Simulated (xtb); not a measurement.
**C4H10N (SMILES CC[N]CC): GFN0-xTB**

Aim: the energy change on altering one bond length of C4H10N at GFN0-xTB, from 2 runs. 

The calculation is run with xtb 6.7.1.

12 further runs of the same task are left out: 12 set aside as unsound or not needed.

### 1 The structure to begin with

C4H10N: 15 atoms, total charge 0, spin state doublet. SMILES: `CC[N]CC`. The coordinates come from a GFN2-xTB relaxation. This is one conformer, not always the lowest.

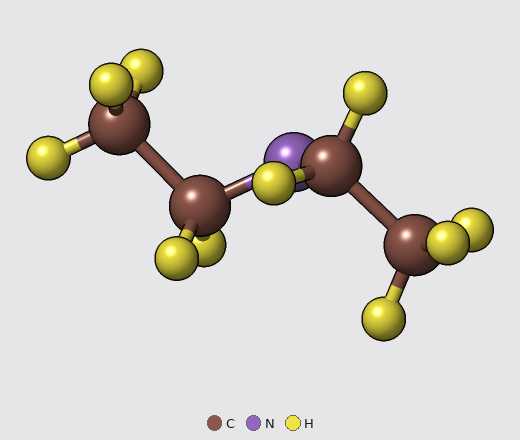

The structure, seen from a chosen angle (carbon brown, nitrogen purple, hydrogen yellow).

### 2 Energy and forces at GFN0-xTB

xtb.inp reads:

```
$chrg 0
$spin 1
$end
```

struc.tmol reads:

```
$coord
     -1.235540734803     -0.424621460203      4.179752934231  c
      0.218282264656      0.937304157814      2.049483571202  c
      1.085779939426     -0.825073323273      0.263087671070  n
     -0.203750270757     -0.962683179668     -2.053773249505  c
      1.344426754104      0.354134675755     -4.146059117429  c
     -0.052742256138     -1.891332391832      4.992183989730  h
     -1.754931960156      0.926494924382      5.636467214660  h
     -2.936256452444     -1.290418381462      3.417890949827  h
      1.879238144634      1.830634388709      2.911255375815  h
     -1.022455216990      2.404185164794      1.234898227920  h
     -0.360937689804     -2.964451166223     -2.569838556879  h
     -2.103699813717     -0.101364909325     -1.998196404179  h
      3.229579741508     -0.452891763028     -4.219229312974  h
      0.415097240535      0.097698840643     -5.959289128530  h
      1.497948104468      2.362384422917     -3.738634164960  h
$end
```

Started as:

```bash
$ xtb struc.tmol --grad --gfn0 -I xtb.inp --json > xtb.out
```

The log of the run:

```text
* xtb version 6.7.1
[...]
[WARNING] Please study the warnings concerning your input carefully
-1- prog_main_parseArguments: The use of '--gfn0' is discouraged, please use '--gfn 0' next time
########################################################################
[...]
          :  # basis functions                  40          :
[...]
          :  # electrons                        31          :
[...]
 Zeroth order Hamiltonian       ...        0 min,  0.000 sec ( 11.237%)
[...]
         ::                     SUMMARY                     ::
         :::::::::::::::::::::::::::::::::::::::::::::::::::::
         :: total energy             -16.945139070331 Eh    ::
         :: gradient norm              0.018451836420 Eh/a0 ::
         :: HOMO-LUMO gap              6.578166290702 eV    ::
         ::.................................................::
         :: H0 energy                -17.091277894167 Eh    ::
         :: repulsion energy           0.239610687238 Eh    ::
         :: electrostat energy        -0.064201794035 Eh    ::
         :: -> Gsolv                   0.000000000000 Eh    ::
         ::    -> Gsasa                0.000000000000 Eh    ::
         ::    -> Gshift               0.000000000000 Eh    ::
         :: dispersion energy         -0.003645452772 Eh    ::
         :: short-range corr.         -0.025624616595 Eh    ::
         :: add. restraining           0.000000000000 Eh    ::
         :: total charge              -0.000000000000 e     ::
         :::::::::::::::::::::::::::::::::::::::::::::::::::::
[...]
        16        1.0000           -0.4006789             -10.9030 (HOMO)
        17                         -0.1589357              -4.3249 (LUMO)
[...]
     #   Z          covCN         q      C6AA      α(0)
     1   6 c        3.753    -0.439    33.919     8.405
     2   6 c        3.744     0.343    17.504     6.039
     3   7 n        1.827    -0.763    43.807     9.844
     4   6 c        3.744     0.343    17.506     6.040
     5   6 c        3.753    -0.439    33.929     8.406
     6   1 h        0.925     0.171     1.257     1.753
     7   1 h        0.925     0.114     1.660     2.015
     8   1 h        0.925     0.149     1.398     1.849
     9   1 h        0.924     0.042     2.418     2.432
    10   1 h        0.923     0.001     3.036     2.725
    11   1 h        0.924     0.043     2.415     2.430
    12   1 h        0.923     0.002     3.031     2.723
    13   1 h        0.925     0.171     1.258     1.754
    14   1 h        0.925     0.114     1.660     2.015
[...]
          | TOTAL ENERGY              -16.945139070331 Eh   |
          | GRADIENT NORM               0.018451836420 Eh/α |
          | HOMO-LUMO GAP               6.578166290702 eV   |
           -------------------------------------------------
[...]
```

Standard error:

```text
normal termination of xtb
```

It took 0.03 s on 1 thread of Intel Xeon 6975P-C (Granite Rapids), shared host.

### 3 The distorted shape, same level

.CHRG reads:

```
0
```

.UHF reads:

```
1
```

geom.xyz reads:

```xyz
15

C     -1.35700    -0.60290     1.84699
C     -0.58767     0.11780     0.71970
N     -0.12861    -0.81481    -0.22562
C     -0.81100    -0.88763    -1.45165
C      0.00826    -0.19080    -2.55884
H     -0.73109    -1.37905     2.27691
H     -1.63185     0.11208     2.61785
H     -2.25698    -1.06106     1.44383
H      0.99445     0.96873     1.54057
H     -1.24424     0.89404     0.28864
H     -0.89418    -1.94692    -1.72474
H     -1.81641    -0.43184    -1.42224
H      1.00584    -0.61786    -2.59756
H     -0.48352    -0.32650    -3.51836
H      0.08950     0.87192    -2.34324
```

Started as:

```bash
$ xtb geom.xyz --gfn 0 --grad -P 1 | tee xtb.out
```

The log of the run:

```text
* xtb version 6.7.1
[...]
          :  # basis functions                  40          :
[...]
          :  # electrons                        31          :
[...]
 Zeroth order Hamiltonian       ...        0 min,  0.000 sec ( 10.125%)
[...]
         ::                     SUMMARY                     ::
         :::::::::::::::::::::::::::::::::::::::::::::::::::::
         :: total energy             -16.843092895714 Eh    ::
         :: gradient norm              0.088942931018 Eh/a0 ::
         :: HOMO-LUMO gap              2.382920409405 eV    ::
         ::.................................................::
         :: H0 energy                -16.976903334472 Eh    ::
         :: repulsion energy           0.221679897238 Eh    ::
         :: electrostat energy        -0.058447452681 Eh    ::
         :: -> Gsolv                   0.000000000000 Eh    ::
         ::    -> Gsasa                0.000000000000 Eh    ::
         ::    -> Gshift               0.000000000000 Eh    ::
         :: dispersion energy         -0.003900849092 Eh    ::
         :: short-range corr.         -0.025521156706 Eh    ::
         :: add. restraining           0.000000000000 Eh    ::
         :: total charge               0.000000000000 e     ::
         :::::::::::::::::::::::::::::::::::::::::::::::::::::
[...]
        16        1.0000           -0.4086515             -11.1200 (HOMO)
        17                         -0.3210808              -8.7371 (LUMO)
[...]
     #   Z          covCN         q      C6AA      α(0)
     1   6 C        3.753    -0.368    31.808     8.139
     2   6 C        2.821     0.241    24.257     8.044
     3   7 N        1.827    -0.711    41.648     9.598
     4   6 C        3.744     0.333    17.644     6.063
     5   6 C        3.753    -0.440    33.940     8.407
     6   1 H        0.925     0.162     1.311     1.791
     7   1 H        0.925     0.107     1.725     2.054
     8   1 H        0.925     0.135     1.496     1.913
     9   1 H        0.000     0.014     7.025     4.847
    10   1 H        0.923     0.041     2.442     2.444
    11   1 H        0.924     0.042     2.418     2.432
    12   1 H        0.923     0.004     2.990     2.704
    13   1 H        0.925     0.172     1.253     1.750
    14   1 H        0.925     0.116     1.646     2.006
[...]
          | TOTAL ENERGY              -16.843092895714 Eh   |
          | GRADIENT NORM               0.088942931018 Eh/α |
          | HOMO-LUMO GAP               2.382920409405 eV   |
           -------------------------------------------------
[...]
```

Standard error:

```text
normal termination of xtb
```

Wall time 0.03 s (1 thread of Intel Xeon 6975P-C (Granite Rapids), shared host).

### 4 Summary of results

Level: GFN0-xTB.

```
                                                         quantity          value
                                        first shape: total energy   -16.94514 Eh
                                       first shape: dipole moment         2.31 D
                         first shape: HOMO energy (partly filled)      -10.90 eV
                                         first shape: LUMO energy       -4.32 eV
                                   first shape: dispersion energy   -9.57 kJ/mol
                            first shape: largest force on an atom     0.522 eV/Å
                      first shape: mean polarisability (D4 model)     60.3 bohr³
                                    distorted shape: total energy   -16.84309 Eh
                                   distorted shape: dipole moment         6.05 D
                     distorted shape: HOMO energy (partly filled)      -11.12 eV
                                     distorted shape: LUMO energy       -8.74 eV
                               distorted shape: dispersion energy  -10.24 kJ/mol
                        distorted shape: largest force on an atom     2.730 eV/Å
                  distorted shape: mean polarisability (D4 model)     64.0 bohr³
energy change with the C2–H9 bond stretched from 1.097 to 1.975 Å       2.777 eV
```

What this shows: With the C2–H9 bond stretched from 1.097 to 1.975 Å the energy rises by 2.78 eV (268 kJ/mol). The first shape isn't relaxed at this level, so the change isn't measured from a minimum. The largest force (first shape) is 0.52 eV/Å: the shape isn't a stationary point for this species at this level.
